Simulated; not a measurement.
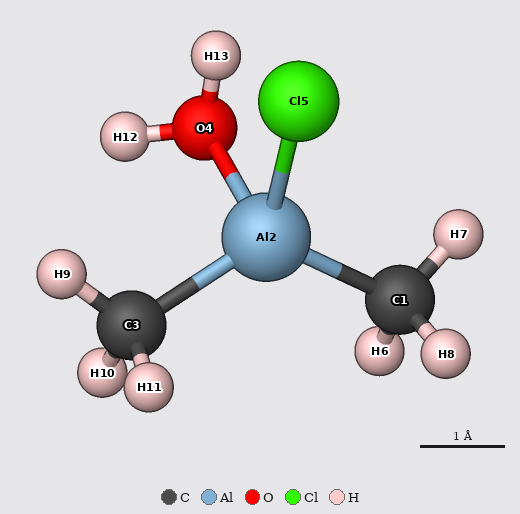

Figure 1. The input geometry of run 1 (ball-and-stick view, seen at a tilt; atoms are numbered from 1 in the order of the input). Sticks mark near contacts.

## What a change does: single-point calculation on C2H8AlClO

System: C2H8AlClO, SMILES [CH3][Al-]([CH3])([OH2+])[Cl].
Method of run 1: RKS PBE0-D4/def2-TZVPP.

The geometry comes from this level: PBE0-D4/def2-TZVP. Text and figures count atoms from 1; the logs count them from 0 in places.

## Input file, run 1
```yaml
crystal:
  periodic: [false, false, false]
  atoms:
    - {symbol: C, position_ang: [-1.802931, 0.041339, -0.753430]}
    - {symbol: Al, position_ang: [0.110226, 0.121370, -0.393217]}
    - {symbol: C, position_ang: [1.129097, -1.377709, 0.347781]}
    - {symbol: O, position_ang: [0.304230, 1.462956, 1.100235]}
    - {symbol: Cl, position_ang: [1.228875, 1.407495, -1.740057]}
    - {symbol: H, position_ang: [-2.358858, -0.389184, 0.085716]}
    - {symbol: H, position_ang: [-2.221926, 1.030715, -0.958276]}
    - {symbol: H, position_ang: [-2.011874, -0.581398, -1.629257]}
    - {symbol: H, position_ang: [2.163664, -1.113202, 0.589796]}
    - {symbol: H, position_ang: [0.666046, -1.791859, 1.250676]}
    - {symbol: H, position_ang: [1.181618, -2.198779, -0.374698]}
    - {symbol: H, position_ang: [0.871743, 1.147492, 1.813151]}
    - {symbol: H, position_ang: [0.760487, 2.205967, 0.676378]}
basis:
  gaussian: {orbitals: def2-TZVPP}
hamiltonian: {xc: pbe0, dispersion: d4}
output: {orbitals: {seedname: orbitals}}
```

Launched with:
```bash
dft run in.yaml --threads 4 --pin off --events-out ev --progress --plain --max-ram 10444MiB
```

Hardware: 4 threads of Intel Xeon @ 2.50GHz, 180 GiB of memory available, shared host.

## Output (run 1)
```
Functional definition: PBE0
  parameter a = 0.25
  parameter kappa = 0.804
  parameter beta = 0.06672455060314922
  exchange = (1 - a)*pbe_x(kappa = kappa, mu = beta*pi^2/3) + a*exact_x
  correlation = pbe_c(beta = beta)
1608 factors; their error is unknown
mean field evaluation 1: about -23350.9558 eV, gradient 8.2e1 eV
mean field evaluation 2: about -23345.0068 eV, gradient 9.3e1 eV
mean field evaluation 4: about -23364.7520 eV, gradient 4.6e0 eV
mean field evaluation 8: about -23364.7929 eV, gradient 4.7e-2 eV
mean field evaluation 16: about -23364.8325 eV, gradient 5.6e-5 eV
mean field -23364.83254317 eV, -858.6417587093 hartree, gradient 5.6e-5 eV, S^2 0.000000; 0 other end points of the search recorded, 0 dependent functions left out
reference -23364.83257898 eV, -858.6417600253 hartree; 29, 29 occupied and 260, 260 virtual orbitals, 1608 factors
Total energy: -23365.05787636 eV, -858.6500395512 hartree
```

For run 2 the input was changed thus:
```diff
-  gaussian: {orbitals: def2-TZVPP}
+  gaussian: {orbitals: "def2-QZVPP.json"}
```

What does this change do to the results?

The total energy of run 2 is 19.1 kcal/mol lower, which measures the change of settings and not a stability. The LUMO goes from −0.37 to −0.68 eV. The basis functions go from 289 to 551. On the same kind of shared host run 2 took about 1.8 times as long.

## Output (run 2)
```
Functional definition: PBE0
  parameter a = 0.25
  parameter kappa = 0.804
  parameter beta = 0.06672455060314922
  exchange = (1 - a)*pbe_x(kappa = kappa, mu = beta*pi^2/3) + a*exact_x
  correlation = pbe_c(beta = beta)
1807 factors; their error is unknown
mean field evaluation 1: about -23350.3394 eV, gradient 8.7e1 eV
mean field evaluation 2: about -23342.8791 eV, gradient 9.9e1 eV
mean field evaluation 4: about -23365.5913 eV, gradient 5.4e0 eV
mean field evaluation 8: about -23365.6452 eV, gradient 5.6e-2 eV
mean field evaluation 16: about -23365.6622 eV, gradient 4.7e-5 eV
mean field -23365.66218411 eV, -858.6722474515 hartree, gradient 4.7e-5 eV, S^2 0.000000; 0 other end points of the search recorded, 0 dependent functions left out
reference -23365.66222768 eV, -858.6722490525 hartree; 29, 29 occupied and 522, 522 virtual orbitals, 1807 factors
Total energy: -23365.88752506 eV, -858.6805285784 hartree
```

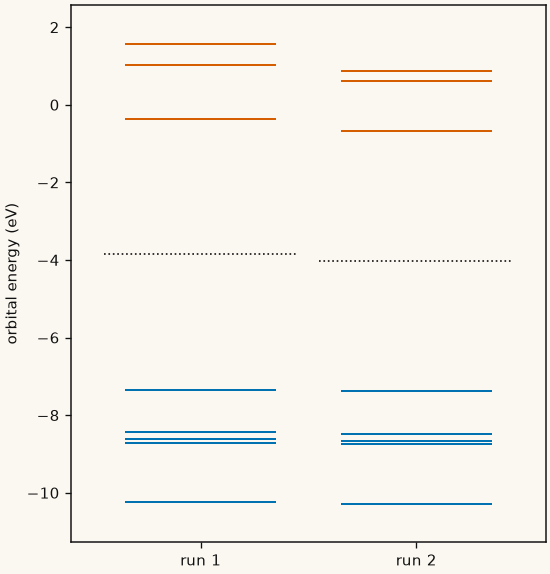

Figure 2. The five highest filled and three lowest empty orbital energies of the two runs; the dotted lines part filled from empty levels. The HOMO–LUMO gap is 6.97 eV in run 1 and 6.69 eV in run 2.

## The two runs side by side

```csv
quantity,run 1,run 2
outcome,converged,converged
total energy (hartree),−858.650040,−858.680529
HOMO (eV),−7.34,−7.37
LUMO (eV),−0.37,−0.68
basis functions,289,551
wall time (shared host),13 s,23 s
```
